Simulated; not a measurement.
# SiBr$_{4}$: geometry relaxation

SiBr$_{4}$, computed with PBE0/def2-SVP, RKS.

The geometry comes from this level: PBE0-D4/def2-TZVP. Figures and captions count atoms from 1; the log counts them from 0 in places.

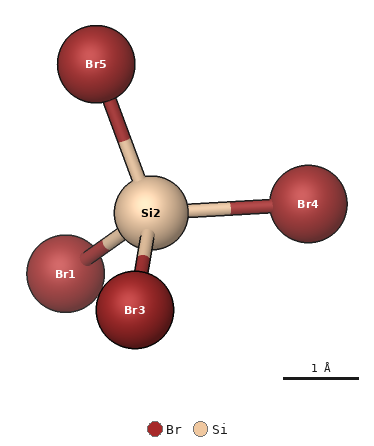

**Figure 1.** The input geometry (ball-and-stick view, seen at a tilt; atoms are numbered from 1 in the order of the input). Bond lengths as drawn: Br–Si 2.19 Å.

### Input file
```yaml
crystal:
  periodic: [false, false, false]
  atoms:
    - symbol: Br
      position_ang: [-1.198810, 0.110360, 1.834030]
    - symbol: Si
      position_ang: [0.000020, -0.000000, -0.000090]
    - symbol: Br
      position_ang: [1.838650, -1.129930, 0.395130]
    - symbol: Br
      position_ang: [-1.155230, -1.008380, -1.569210]
    - symbol: Br
      position_ang: [0.515360, 2.027940, -0.659870]
basis:
  gaussian:
    orbitals: def2-SVP
relax: {}
hamiltonian:
  xc: {name: PBE0}
```

Machine: 1 thread of Arm Neoverse V1, 24 GiB of memory available, shared host.

Launch command:
```bash
dft run run.yaml --threads 1 --pin off --max-ram 3480MiB --events-out events.jsonl --progress --plain --runs-dir runs
```

### What the program printed
```
The last accepted step is kept in runs//last_step.txt (removed where the run ends without a failure and the disk answers)
Functional definition: PBE0
  name "PBE0"
  parameter a = 0.25
  parameter kappa = 0.804
  parameter beta = 0.06672455060314922
  exchange = (1 - a)*pbe_x(kappa = kappa, mu = beta*pi^2/3) + a*exact_x
  correlation = pbe_c(beta = beta)
1495 factors; integrals over basis functions are off by at most 1.3e-4 eV
mean field evaluation 1: about -287995.5079 eV, gradient 1.4e1 eV
mean field evaluation 2: about -287995.0799 eV, gradient 1.8e1 eV
mean field evaluation 4: about -287996.0302 eV, gradient 1.9e-1 eV
mean field evaluation 8: about -287996.0335 eV, gradient 7.5e-3 eV
mean field -287996.03353222 eV, -10583.6590215861 hartree, gradient 4.9e-5 eV, S^2 0.000000; 0 other end points of the search recorded, 0 dependent functions left out
the calculation of the forces begins
reference -287996.03355826 eV, -10583.6590225431 hartree; 77, 77 occupied and 69, 69 virtual orbitals, 1495 factors
relax step   1: F+E_penalty+E_count = -287996.03353222 eV  Δ(F+E_penalty+E_count) = +0.000e0 eV  max|allowed force component| = 1.650e-1 eV/Å  Δτ_max = 0.0000 Å  (23 SCF iters, accepted)
these checks for a lower state are left out or cut short: starts, cluster_reference, orbital_swaps, neighbouring_geometries, increment
1495 factors; integrals over basis functions are off by at most 1.3e-4 eV
mean field evaluation 16: about -287996.0369 eV, gradient 5.8e-2 eV
mean field -287996.03691546 eV, -10583.6591459179 hartree, gradient 3.7e-5 eV, S^2 0.000000; 0 other end points of the search recorded, 0 dependent functions left out
the calculation of the forces begins
reference -287996.03694152 eV, -10583.6591468758 hartree; 77, 77 occupied and 69, 69 virtual orbitals, 1495 factors
relax step   2: F+E_penalty+E_count = -287996.03691546 eV  Δ(F+E_penalty+E_count) = -3.383e-3 eV  max|allowed force component| = 7.282e-3 eV/Å  Δτ_max = 0.0102 Å  (24 SCF iters, accepted)
1495 factors; integrals over basis functions are off by at most 1.3e-4 eV
mean field evaluation 32: about -287996.0369 eV, gradient 5.1e-5 eV
mean field -287996.03691546 eV, -10583.6591459179 hartree, gradient 3.7e-5 eV, S^2 0.000000; 1 other end points of the search recorded, 0 dependent functions left out
the calculation of the forces begins
reference -287996.03694152 eV, -10583.6591468758 hartree; 77, 77 occupied and 69, 69 virtual orbitals, 1495 factors
Total energy: -287996.03694152 eV, -10583.6591468758 hartree
Atom 0 at    -1.204397     0.110859     1.842503 Å, force     0.004651    -0.000405    -0.006988 eV/Å
Atom 1 at    -0.000012     0.000005     0.000043 Å, force     0.000016    -0.000078    -0.000113 eV/Å
Atom 2 at     1.847041    -1.135081     0.396800 Å, force    -0.006805     0.004178    -0.001250 eV/Å
Atom 3 at    -1.160360    -1.012890    -1.576360 Å, force     0.004040     0.003588     0.005761 eV/Å
Atom 4 at     0.517719     2.037096    -0.662997 Å, force    -0.001903    -0.007282     0.002589 eV/Å
Dipole moment:    -0.000008     0.000009     0.000037 e Å
```

### Trajectory as extended XYZ (Å, eV, eV/Å), 2 frames, from step=1 to step=2
```
5
Properties=species:S:1:pos:R:3:forces:R:3 step=1 energy=-287996.03353
Br   -1.1988    0.1104    1.8340   -0.0981   0.0090   0.1498
Si    0.0000    0.0000   -0.0001   -0.0001  -0.0003   0.0002
Br    1.8386   -1.1299    0.3951    0.1497  -0.0920   0.0318
Br   -1.1552   -1.0084   -1.5692   -0.0935  -0.0818  -0.1276
Br    0.5154    2.0279   -0.6599    0.0420   0.1650  -0.0541
5
Properties=species:S:1:pos:R:3:forces:R:3 step=2 energy=-287996.03692
Br   -1.2044    0.1109    1.8425    0.0047  -0.0004  -0.0070
Si    0.0000    0.0000    0.0000    0.0000  -0.0001  -0.0001
Br    1.8470   -1.1351    0.3968   -0.0068   0.0042  -0.0013
Br   -1.1604   -1.0129   -1.5764    0.0040   0.0036   0.0058
Br    0.5177    2.0371   -0.6630   -0.0019  -0.0073   0.0026
```

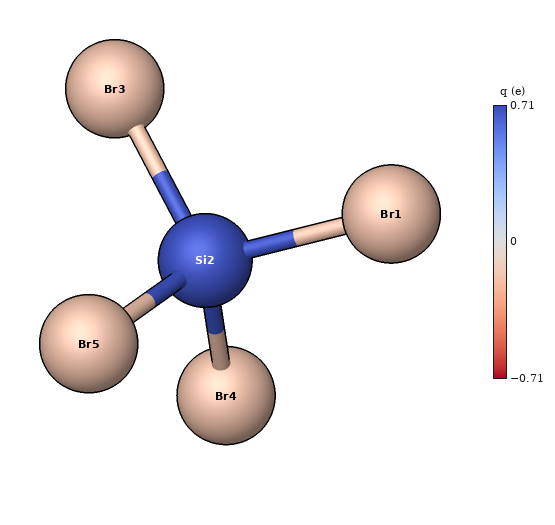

**Figure 2.** Mulliken charges, as the colour of each atom (ball-and-stick view, seen at a tilt; atoms are numbered from 1 in the order of the input). By element: Br −0.17 and Si +0.68 e.

### Results in brief

```csv
quantity,value
outcome,converged
total energy,−10583.659147 hartree
basis functions,146
largest force,0.008 eV/Å
SCF solution under orbital rotations,stable
dipole moment,0.00 D
wall time,44 s
peak memory,0.53 GiB
```
